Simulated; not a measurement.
# CH3BN (charge -1): active-space calculation, by script

The task is an active-space calculation, for CH3BN (charge -1).

Computed with an electronic-structure code through its Python package. Level of theory: CASSCF/def2-SVP.

## 1. Starting point

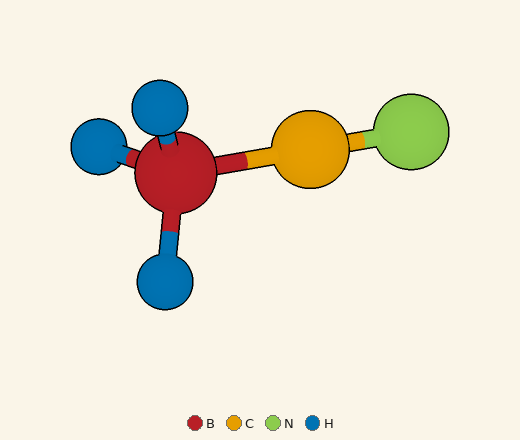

The structure that the script starts from, seen from a chosen angle (boron red, carbon amber, nitrogen green, hydrogen blue).

No structure file is read: the coordinates are typed or built in the script.

## 2. Script

The input, ch3bn.py:

```python
'''Active-space calculation on CH3BN(-).'''

import dft as az

GEOMETRY = '''
B    -0.50890    0.00400   -0.00920
C     1.03460   -0.00810    0.01860
N     2.19150   -0.01730    0.03940
H    -0.89980   -0.86160   -0.72790
H    -0.92710   -0.17470    1.09170
H    -0.89030    1.05780   -0.41270
'''

molecule = az.Crystal.molecule()
for line in GEOMETRY.strip().splitlines():
    symbol, *xyz = line.split()
    molecule = molecule.atom(symbol, [float(v) for v in xyz])

calc = (
    molecule.calculation()
    .basis(gaussian='def2-SVP')  # atom-centred Gaussian functions
    .charge(-1)  # electrons removed from the neutral system
    .correlation(active_electrons=2, active_orbitals=3)
)
for method in [None]:
    data = (calc if method is None else calc.correlation(method)).run(threads=1).report
    space = data['configurations']
    state = space['states'][0]
    print(method or 'casscf', f'total {data["free_energy_ev"] / 27.211386246:.6f} Ha, active-space state {state["energy"]["hartree"]:.6f} Ha, mean field {data["reference_energy_ev"] / 27.211386246:.6f} Ha')
    print('  determinants', state['n_determinants'], ' natural occupations', [round(n, 3) for n in space['natural_occupations']])
```

## 3. The calls as engine input

The package turns the script's settings into the engine's input:

```yaml
crystal:
  periodic: [false, false, false]
  atoms:
    - { symbol: B, position_ang: [-0.5089, 0.004, -0.0092] }
    - { symbol: C, position_ang: [1.0346, -0.0081, 0.0186] }
    - { symbol: "N", position_ang: [2.1915, -0.0173, 0.0394] }
    - { symbol: H, position_ang: [-0.8998, -0.8616, -0.7279] }
    - { symbol: H, position_ang: [-0.9271, -0.1747, 1.0917] }
    - { symbol: H, position_ang: [-0.8903, 1.0578, -0.4127] }
basis:
  gaussian:
    orbitals: def2-SVP
total_charge: -1.0
correlation:
  active_space:
    window:
      electrons: 2
      orbitals: 3
```

## 4. The run

Run with:

```console
$ python ch3bn.py
```

Standard output:

```text
casscf total -118.702042 Ha, active-space state -118.702042 Ha, mean field -118.674514 Ha
  determinants 9  natural occupations [1.944, 0.054, 0.002]
```

Run time: 3.9 s. Hardware: 1 thread of Arm Neoverse V2, shared host; peak memory 0.16 GiB.

Lines on the test bed's own set-up are left out of the output.

## 5. Size and end state of the run

From the engine's report, whether the script printed it or not:

```csv
item,value
SCF cycles in all,11
orbitals,57
total energy (eV),-3230.04710
```

## 6. What came out

| quantity | value |
| --- | --- |
| total energy | -3230.0471 eV |
| natural occupations | 1.944, 0.054 |

In words: The natural occupations stay near whole numbers, so one determinant describes the state well. Reading the output:
- The geometry is a force-field or estimated start, not a minimum of this method, and the basis set is short of its limit. The active space starts as a window about the frontier orbitals and is then optimised, not chosen by chemistry.
- Anions want diffuse functions, which this basis lacks.
